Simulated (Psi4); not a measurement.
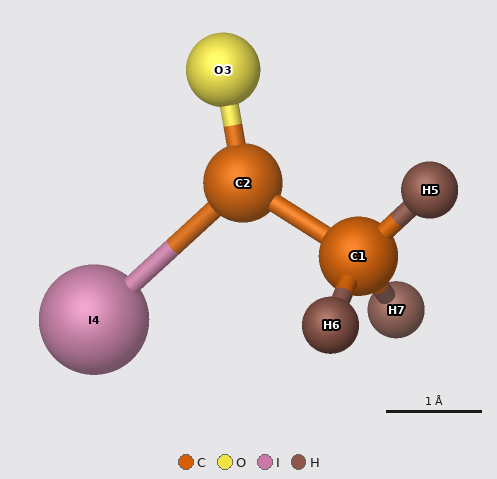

*The structure (ball-and-stick view, seen at a tilt; atoms are numbered from 1 in the order of the input).*

## Single-point calculation, with input and output: C2H3IO (charge +1)

- system: C2H3IO (acetyl iodide), charge +1, multiplicity 2
- method: r2SCAN/3-21G, UKS (Psi4 1.11)

The geometry was optimised with r2SCAN/3-21G.

## Input (input.dat)
```
memory 1600 mb

molecule {
  1 2
  C
  C 1 1.506047
  O 2 1.208755 1 129.46732
  I 2 2.279352 3 120.90751 1 179.98698
  H 1 1.095654 2 109.28402 3 -0.11101
  H 1 1.097261 5 110.8127 2 -120.30016
  H 1 1.097185 5 110.83467 6 -119.35411
  symmetry c1
}

set reference uks
set scf_type pk

e = energy("r2scan/3-21G")
print_variables()
```

Run on 1 thread of Intel Xeon (Granite Rapids), 12 GiB of memory available, shared host.

Launched with:
```bash
psi4 -i input.dat -o output.dat -n 1
```

## Output
```
Psi4 1.11 release

   => Loading Basis Set <=

    Name: 3-21G
    Role: ORBITAL
    Keyword: BASIS

         ---------------------------------------------------------
                                   SCF
                              UKS Reference
                        1 Threads,   1525 MiB Core
         ---------------------------------------------------------

  ==> Geometry <==

    Molecular point group: c1
    Full point group: C1

    Geometry (in Angstrom), charge = 1, multiplicity = 2:

       Center              X                  Y                   Z               Mass
    ------------   -----------------  -----------------  -----------------  -----------------
         C            0.000335982042    -1.515839537134    -2.010544200820    12.000000000000
         C            0.000335982042    -1.515839537134    -0.504497200820    12.000000000000
         O            0.000335982042    -2.448982997689     0.263833412945    15.994914619570
         I           -0.000108429994     0.631104869048     0.261058191797   126.904471900000
         H            0.002339694678    -2.550017842836    -2.372385194722     1.007825032230
         H           -0.886256472161    -0.978661085920    -2.370231334065     1.007825032230
         H            0.884236950158    -0.974689345342    -2.370669835442     1.007825032230

  Running in c1 symmetry.

  Rotational constants: A =      0.32569  B =      0.07029  C =      0.05845 [cm^-1]
  Rotational constants: A =   9764.06316  B =   2107.32825  C =   1752.23481 [MHz]
  Nuclear repulsion =  287.110705745435496

  Charge       = 1
  Multiplicity = 2
  Electrons    = 75
  Nalpha       = 38
  Nbeta        = 37

  ==> Algorithm <==

  SCF Algorithm Type is PK.
  DIIS enabled.
  MOM disabled.
  Fractional occupation disabled.
  Guess Type is SAD.
  Energy threshold   = 1.00e-06
  Density threshold  = 1.00e-06
  Integral threshold = 1.00e-12

  ==> Primary Basis <==

  Basis Set: 3-21G
    Blend: 3-21G
    Number of shells: 34
    Number of basis functions: 66
    Number of Cartesian functions: 66
    Spherical Harmonics?: false
    Max angular momentum: 2

  ==> DFT Potential <==

   => LibXC <=

    Version 7.1.2

   => Composite Functional: R2SCAN <=

    r2SCAN Meta-GGA XC Functional  (0.1021/acs.jpclett.0c02405)

    Deriv               =              1
    GGA                 =           TRUE
    Meta                =           TRUE

    Exchange Hybrid     =          FALSE
    MP2 Hybrid          =          FALSE

   => Exchange Functionals <=

    1.0000   XC_MGGA_X_R2SCAN

   => Correlation Functionals <=

    1.0000   XC_MGGA_C_R2SCAN

   => LibXC Density Thresholds  <==

    XC_MGGA_C_R2SCAN:  1.00E-15
    XC_MGGA_X_R2SCAN:  1.00E-11

   => Molecular Quadrature <=

    Radial Scheme          =       TREUTLER
    Pruning Scheme         =           NONE
    Nuclear Scheme         =       TREUTLER

    Blocking Scheme        =         OCTREE
    BS radius alpha        =              1
    Pruning alpha          =              1
    Radial Points          =             75
    Spherical Points       =            302
    Total Points           =         148892
    Total Blocks           =           1178
    Max Points             =            256
    Max Functions          =             63
    Weights Tolerance      =       1.00E-15

  ==> Integral Setup <==

  Using in-core PK algorithm.
   Calculation information:
      Number of atoms:                   7
      Number of AO shells:              34
      Number of primitives:             69
      Number of atomic orbitals:        66
      Number of basis functions:        66

      Integral cutoff                 1.00e-12
      Number of threads:                 1

  Performing in-core PK
  Using 4890732 doubles for integral storage.
  We computed 135105 shell quartets total.
  Whereas there are 177310 unique shell quartets.

  ==> DiskJK: Disk-Based J/K Matrices <==

    J tasked:                  Yes
    K tasked:                   No
    wK tasked:                  No
    Memory [MiB]:              682
    Schwarz Cutoff:          1E-12

  Cached 100.0% of DFT collocation blocks in 0.451 [GiB].

  Minimum eigenvalue in the overlap matrix is 1.3021603106E-03.
  Reciprocal condition number of the overlap matrix is 3.1114025171E-04.
    Using symmetric orthogonalization.

  ==> Pre-Iterations <==

  SCF Guess: Superposition of Atomic Densities via on-the-fly atomic UHF (no occupation information).

   -------------------------
    Irrep   Nso     Nmo
   -------------------------
     A         66      66
   -------------------------
    Total      66      66
   -------------------------

  ==> Iterations <==

                        Total Energy        Delta E     RMS |[F,P]|

   @UKS iter SAD: -7040.20605667072505   -7.04021e+03   0.00000e+00
   @UKS iter   1: -7042.20365800662512   -1.99760e+00   9.60539e-03 DIIS/ADIIS
   @UKS iter   2: -7040.84584274102326    1.35782e+00   2.46539e-02 DIIS/ADIIS
   @UKS iter   3: -7042.26414969526377   -1.41831e+00   6.98195e-03 DIIS/ADIIS
   @UKS iter   4: -7042.36304202916926   -9.88923e-02   1.92217e-03 DIIS/ADIIS
   @UKS iter   5: -7042.35711089901633    5.93113e-03   2.13430e-03 DIIS/ADIIS
   @UKS iter   6: -7042.37060886787913   -1.34980e-02   3.17913e-04 DIIS/ADIIS
   @UKS iter   7: -7042.37041676696754    1.92101e-04   4.15919e-04 DIIS/ADIIS
   @UKS iter   8: -7042.37081871733426   -4.01950e-04   1.74415e-04 DIIS/ADIIS
   @UKS iter   9: -7042.37088696285718   -6.82455e-05   8.90947e-05 DIIS
   @UKS iter  10: -7042.37090909170638   -2.21288e-05   2.02748e-05 DIIS
   @UKS iter  11: -7042.37091046663954   -1.37493e-06   2.90326e-06 DIIS
   @UKS iter  12: -7042.37091048575985   -1.91203e-08   2.08844e-06 DIIS
   @UKS iter  13: -7042.37091049766877   -1.19089e-08   4.06844e-07 DIIS
  Energy and wave function converged.

  ==> Post-Iterations <==

   Electrons on quadrature grid:
      Nalpha   =   37.9999986257 ; deviation = -1.374e-06
      Nbeta    =   36.9999990608 ; deviation = -9.392e-07
      Ntotal   =   74.9999976865 ; deviation = -2.313e-06

   @Spin Contamination Metric:   2.371725307E-03
   @S^2 Expected:                7.500000000E-01
   @S^2 Observed:                7.523717253E-01
   @S   Expected:                5.000000000E-01
   @S   Observed:                5.000000000E-01

    Orbital Energies [Eh]
    ---------------------

    Alpha Occupied:

       1A   -1158.627622     2A   -175.543971     3A   -164.284673
       4A   -164.282625     5A   -164.280992     6A    -35.894063
       7A    -31.037966     8A    -31.033286     9A    -31.029102
      10A    -22.933103    11A    -22.932898    12A    -22.929688
      13A    -22.926623    14A    -22.926413    15A    -19.188969
      16A    -10.380637    17A    -10.230609    18A     -6.585844
      19A     -4.893461    20A     -4.882162    21A     -4.871504
      22A     -2.280618    23A     -2.279497    24A     -2.270414
      25A     -2.261323    26A     -2.260286    27A     -1.323462
      28A     -0.971018    29A     -0.897168    30A     -0.742564
      31A     -0.679799    32A     -0.661868    33A     -0.656441
      34A     -0.591051    35A     -0.583849    36A     -0.531428
      37A     -0.501734    38A     -0.499815

    Alpha Virtual:

      39A     -0.308269    40A     -0.302931    41A     -0.064746
      42A     -0.038100    43A     -0.024692    44A      0.019114
      45A      0.074208    46A      0.136940    47A      0.189128
      48A      0.205494    49A      0.207150    50A      0.470355
      51A      0.531840    52A      0.540643    53A      0.587903
      54A      0.596385    55A      0.693336    56A      0.832437
      57A      0.849274    58A      0.885870    59A      1.128520
      60A      1.261726    61A      1.307099    62A      1.359275
      63A      1.711063    64A      2.835129    65A      3.883528
      66A    225.800481

    Beta Occupied:

       1A   -1158.626073     2A   -175.543767     3A   -164.282649
       4A   -164.281705     5A   -164.280617     6A    -35.893467
       7A    -31.035616     8A    -31.032381     9A    -31.028415
      10A    -22.931355    11A    -22.931233    12A    -22.928197
      13A    -22.926023    14A    -22.925718    15A    -19.184694
      16A    -10.381621    17A    -10.230414    18A     -6.582557
      19A     -4.888297    20A     -4.880055    21A     -4.869807
      22A     -2.274549    23A     -2.274135    24A     -2.265457
      25A     -2.259318    26A     -2.258071    27A     -1.316620
      28A     -0.968234    29A     -0.871344    30A     -0.736556
      31A     -0.671797    32A     -0.660875    33A     -0.652020
      34A     -0.584003    35A     -0.581564    36A     -0.486492
      37A     -0.486187

    Beta Virtual:

      38A     -0.466323    39A     -0.302138    40A     -0.298041
      41A     -0.063767    42A     -0.037350    43A     -0.024370
      44A      0.020256    45A      0.078481    46A      0.148052
      47A      0.208917    48A      0.210658    49A      0.212728
      50A      0.468982    51A      0.533160    52A      0.541946
      53A      0.588181    54A      0.596221    55A      0.694486
      56A      0.833525    57A      0.850243    58A      0.886914
      59A      1.131035    60A      1.267701    61A      1.310593
      62A      1.378110    63A      1.713065    64A      2.848585
      65A      3.889669    66A    225.802648

    Final Occupation by Irrep:
              A
    DOCC [    37 ]
    SOCC [     1 ]
    NA   [    38 ]
    NB   [    37 ]

  @UKS Final Energy: -7042.37091049766877

   => Energetics <=

    Nuclear Repulsion Energy =            287.1107057454354958
    One-Electron Energy =              -10236.2511538521703187
    Two-Electron Energy =                3102.8884319170688286
    DFT Exchange-Correlation Energy =    -196.1188943080019840
    Empirical Dispersion Energy =           0.0000000000000000
    VV10 Nonlocal Energy =                  0.0000000000000000
    Total Energy =                      -7042.3709104976687740

  UHF NO Occupations:
  HONO-2 :   36  A 1.9997950
  HONO-1 :   37  A 1.9991525
  HONO-0 :   38  A 1.0000000
  LUNO+0 :   39  A 0.0008475
  LUNO+1 :   40  A 0.0002050
  LUNO+2 :   41  A 0.0000812
  LUNO+3 :   42  A 0.0000237

Computation Completed

Properties will be evaluated at   0.000000,   0.000000,   0.000000 [a0]

Properties computed using the SCF density matrix

 Multipole Moments:

 ------------------------------------------------------------------------------------
     Multipole            Electronic (a.u.)      Nuclear  (a.u.)        Total (a.u.)
 ------------------------------------------------------------------------------------

 L = 1.  Multiply by 2.5417464519 to convert [e a0] to [Debye]
 Dipole X            :         -0.0026716            0.0024435           -0.0002281
 Dipole Y            :         16.1905696          -16.6990348           -0.5084652
 Dipole Z            :         10.3969950          -11.8236069           -1.4266118
 Magnitude           :                                                    1.5145158

 ------------------------------------------------------------------------------------

	total time  =          7 seconds =       0.12 minutes

  Variable Map:
  ----------------------------------------------------------------------------
  "CURRENT ENERGY"              =>   -7042.370910497669
  "CURRENT REFERENCE ENERGY"    =>   -7042.370910497669
  "DD SOLVATION ENERGY"         =>       0.000000000000
  "DFT FUNCTIONAL TOTAL ENERGY" =>   -7042.370910497669
  "DFT TOTAL ENERGY"            =>   -7042.370910497669
  "DFT VV10 ENERGY"             =>       0.000000000000
  "DFT XC ENERGY"               =>    -196.118894308002
  "GRID ELECTRONS ALPHA"        =>      37.999998625746
  "GRID ELECTRONS BETA"         =>      36.999999060798
  "GRID ELECTRONS TOTAL"        =>      74.999997686544
  "NUCLEAR REPULSION ENERGY"    =>     287.110705745435
  "ONE-ELECTRON ENERGY"         =>  -10236.251153852170
  "PCM POLARIZATION ENERGY"     =>       0.000000000000
  "PE ENERGY"                   =>       0.000000000000
  "SCF ITERATION ENERGY"        =>   -7042.370910497669
  "SCF ITERATIONS"              =>      13.000000000000
  "SCF TOTAL ENERGY"            =>   -7042.370910497669
  "TWO-ELECTRON ENERGY"         =>    3102.888431917069
  "XC GRID RADIAL POINTS"       =>      75.000000000000
  "XC GRID SPHERICAL POINTS"    =>     302.000000000000
  "XC GRID TOTAL POINTS"        =>  148892.000000000000

  Array Variable Map:
  ----------------------------------------------------------------------------
  "CURRENT DIPOLE"              =>      -0.000228097223 ... -1.426611841406 1 by 3
  "SCF DIPOLE"                  =>      -0.000228097223 ... -1.426611841406 1 by 3
  "SCF TOTAL ENERGIES"          =>   -7040.206056670725 ... -7042.370910497669 1 by 14

    Psi4 run time: 0:00:07.17
```

## Summary

```csv
quantity,value
outcome,converged
total energy,−7042.370910 hartree
basis functions,66
⟨S²⟩,0.752
wall time,8.1 s
peak memory,0.71 GiB
```
